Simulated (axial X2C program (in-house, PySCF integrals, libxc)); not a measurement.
# Relativistic diatomic calculation for SbY

System: SbY, single determinant with Ω = 2.
Method: PBE0, two-component X2C with atomic mean-field Coulomb and Gaunt terms, Sb dyall-cv3z, Y dyall-cv3z (cores contracted) (axial X2C program (in-house, PySCF integrals, libxc)).

## Input file
```
{"zs": [51, 39], "q": 0, "bas": ["dyall-cv3z", "dyall-cv3z"], "levels": ["PBE0", "HF", "PBE50"], "cc": true, "r0": 3.03, "thr": -1.0, "nmax": 90, "npts": 10, "nst": 2, "ntry": 6}
```

The line is the task of a batch: nuclear charges, charge, bases, the levels to run, a first guess of the distance and further settings. This report covers PBE0 with spin-orbit coupling. The log is that of the reference distance 2.752 Å, started from orbitals converged before.

Hardware: 1 thread of INTEL XEON PLATINUM @ 2.30GHz (Emerald Rapids), 24 GiB of memory available, shared host.

Launched within a batch (the task file carries these settings):
```bash
python <driver script> task.json out
```

## Log
```
two-component X2C + atomic mean field  PBE0
basis functions 285  fitting functions 1386  grid points 5803
iter        total energy     max residual
   1      -9861.187573548     2.34e-05
   2      -9861.187573552     9.92e-06
converged
one-electron -14332.64394467  Coulomb 4376.06077662  exact exchange -69.40365247  xc functional -212.42643367  nuclear repulsion 382.46129089  atomic mean-field constant -5.23561025
```

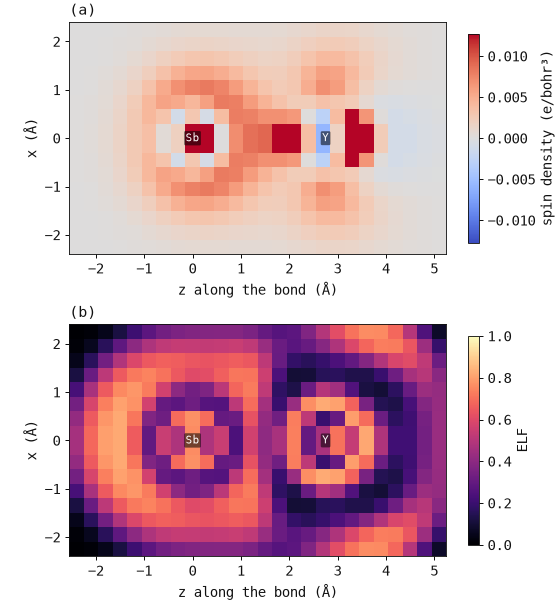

**Figure 1.** (a) spin density; (b) electron localisation function, in a plane that holds the axis, at 2.75 Å, on points 0.3 Å apart (one half computed, the other mirrored); the structure near the nuclei is finer than these points.

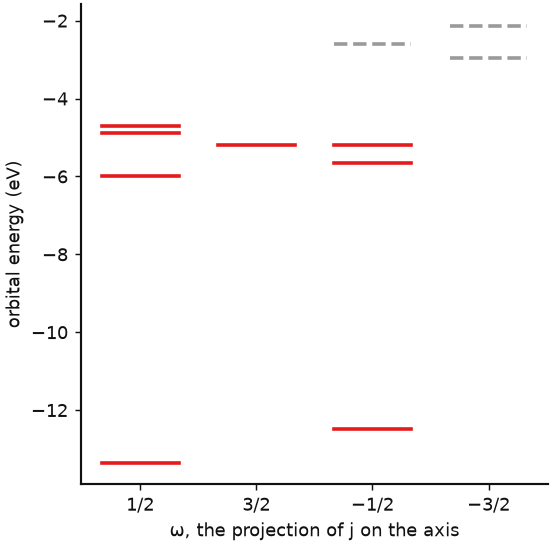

**Figure 2.** Orbital energies near the frontier at 2.75 Å, filled (solid) and empty (dashed). The highest filled spinor (1/2; 40 % Y d, 28 % Y s) lies at −4.72 eV, the lowest empty one (−3/2; 51 % Sb p, 36 % Y d) at −2.95 eV.

## Outcome

| quantity | value |
| --- | --- |
| outcome | not converged in a step after the SCF shown |
| wall time | 20 s |
| peak memory | 0.74 GiB |

## Diagnosis

The SCF whose log is shown converged, but a later step did not. The run therefore gave no full result.
